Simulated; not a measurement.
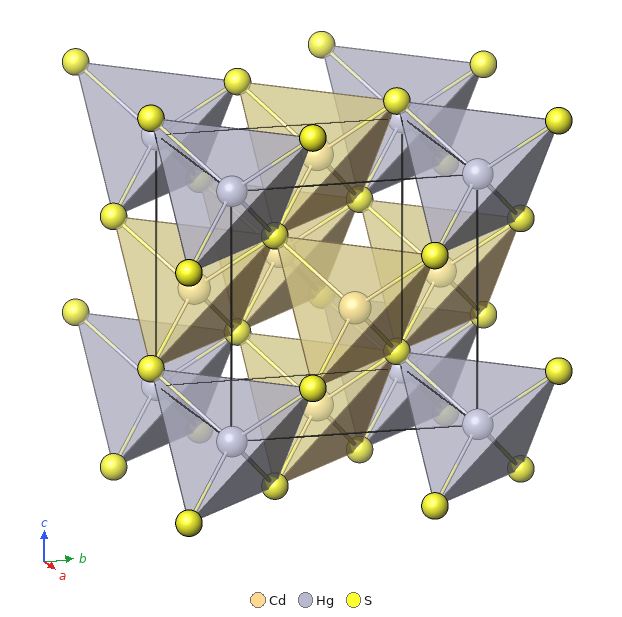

View slightly off an axis, drawn as a polyhedral model. The lines enclose the conventional unit cell; boundary atoms appear with their images. A few atoms beyond the faces are included.

Cd3HgS4, space group P-43m (No. 215), a = 5.942 Å, b = 5.942 Å, c = 5.942 Å, α = 90.00°, β = 90.00°, γ = 90.00°. The model was built from a structure type filled with these elements by a generator (whether the compound takes this form wasn't checked). Earlier steps of the study may have refined or changed the cell and positions. An electronic-structure calculation with the program was run on it.

This one geometry was computed with an electronic-structure code (DFT, plane waves, PAW) at three levels of theory: r2SCAN, PBE and LDA.

Which level gives the highest pressure at this volume, and what does that say about its equilibrium volume?

Highest: PBE (0.0 GPa), which points to the largest equilibrium volume. Lowest, with the smallest volume: LDA (-4.9 GPa). Levels within 0.5 GPa of each other can't be told apart.

How does the band gap change with the level of theory?

LDA: a gap of 0.36 eV, direct; PBE: a gap of 0.62 eV, direct; r2SCAN: a gap of 1.00 eV, direct.

Collect the results in a table.

| level | cutoff (eV) | k-mesh of the run's cell | gap (eV) | pressure (GPa) |
| --- | --- | --- | --- | --- |
| r2SCAN | 500 | 6×6×6 | 1.00 | -1.5 |
| PBE | 420 | 6×6×6 | 0.62 | 0.0 |
| LDA | 420 | 6×6×6 | 0.36 | -4.9 |

Gaps are taken on the k-mesh, the band path or extra points of each run.

Wall times with 8 atoms in the input: LDA single point, 3.8 min; PBE single point, 4 min; r2SCAN single point, 5.4 min. They ran on one thread of Intel Xeon Platinum 8259CL (Skylake/Cascade Lake). Launch command: `dft run input.yaml --threads 1 --pin off --max-ram 2560MiB --backend cpu --events-out ev --progress --plain --runs-dir out`. The times give a sense of scale, and aren't a controlled comparison. The hosts were shared, and the program was a development build.
